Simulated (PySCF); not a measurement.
## CHO2 (charge −1): single-point calculation

System: CHO2 (formate(1-)), charge −1.
Method: BHLYP/cc-pVTZ, RKS (PySCF 2.14.0).

The geometry comes from this level: PBE0-D4/def2-TZVPD.

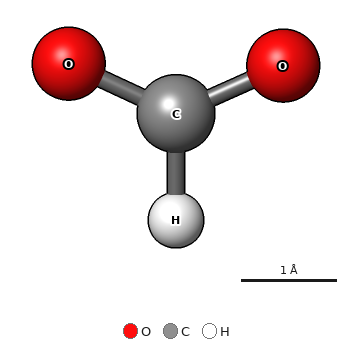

*The structure (ball-and-stick view, seen at a tilt).*

Bond lengths as drawn: C–H 1.14 Å and C–O 1.25 Å.

Input (calc.py)
```python
from pyscf import gto, dft

molecule = gto.M(
    atom=[
    ('O', (-1.183780, 0.021190, 0.418310)),
    ('C', (-0.008510, -0.020630, 0.007780)),
    ('O', (0.790720, -0.973690, -0.058790)),
    ('H', (0.401570, 0.973130, -0.367300)),
],
    basis='cc-pvtz',
    verbose=3,
    max_memory=1860,
    charge=-1,
)

mf = dft.RKS(molecule, xc='bhandhlyp')
mf.grids.level = 5
mf.conv_tol = 1e-10
mf.kernel()
if not mf.converged:
    mf = mf.newton().run(mf.mo_coeff, mf.mo_occ)

energy = mf.e_tot
print('Final energy', energy)
```

Run as:
```bash
OMP_NUM_THREADS=1 python calc.py
```

Output
```
converged SCF energy = -189.16512616188
Final energy -189.16512616187958
```

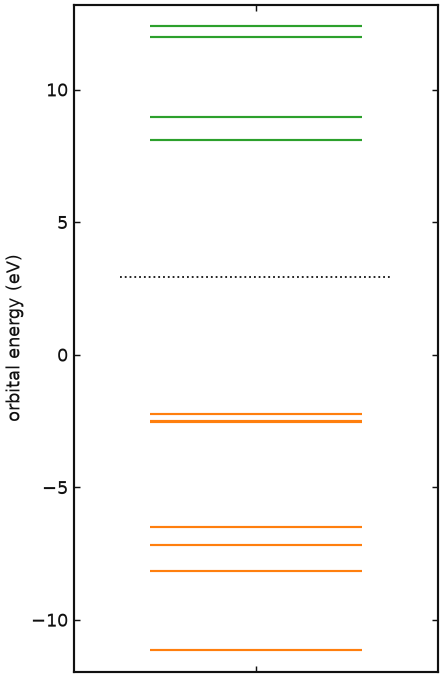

*Orbital energies near the frontier; the dotted line parts filled from empty levels, and levels within 0.02 eV of each other stand side by side.*

Highest filled −2.23 eV, lowest empty 8.08 eV, 10.31 eV apart.

Key numbers

- outcome: converged
- total energy: −189.165126 hartree
- basis functions: 104
- HOMO: −2.23 eV
- LUMO: 8.08 eV
- hardware: 1 thread of Arm Neoverse V2, 24 GiB of memory available, shared host
- wall time: 14 s
- peak memory: 0.51 GiB

Further notes kept with the run: dipole of an ion depends on the origin.
